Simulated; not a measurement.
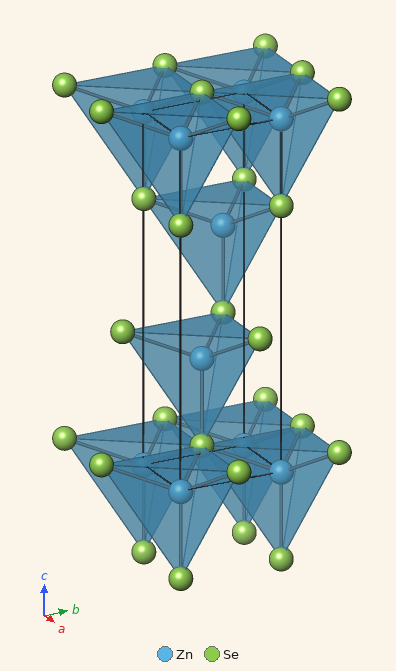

The image is a polyhedral drawing of a crystal, viewed slightly off an axis. Lines trace the edges of the conventional unit cell. Some neighbours outside the box are added.

ZnSe, space group R3m (No. 160), a = 3.93 Å, b = 3.93 Å, c = 9.94 Å, α = 90.00°, β = 90.00°, γ = 120.00°.

Electronic-structure method: unnamed code, DFT, r2SCAN, plane waves, PAW. Parameters: plane waves up to 500 eV, k-points about 0.33 Å⁻¹ apart, no spin polarisation.

> What is the electronic character?

A semiconductor at this level, with a gap of 1.89 eV, direct.

> What is the electronic dielectric constant?

ε∞ averages 6.4.

The structure was taken from a structure type filled with these elements by a generator (whether the compound takes this form wasn't checked). The cell was then strained or its atoms displaced on purpose. The program was used for an electronic-structure calculation on it.

Time and hardware: the run behind this (2 atoms in its input) took 59 s on 2 threads of AMD EPYC 7R13 (Zen 3), with a peak memory of 1.2 GiB. The host was shared, and the program was a development build.
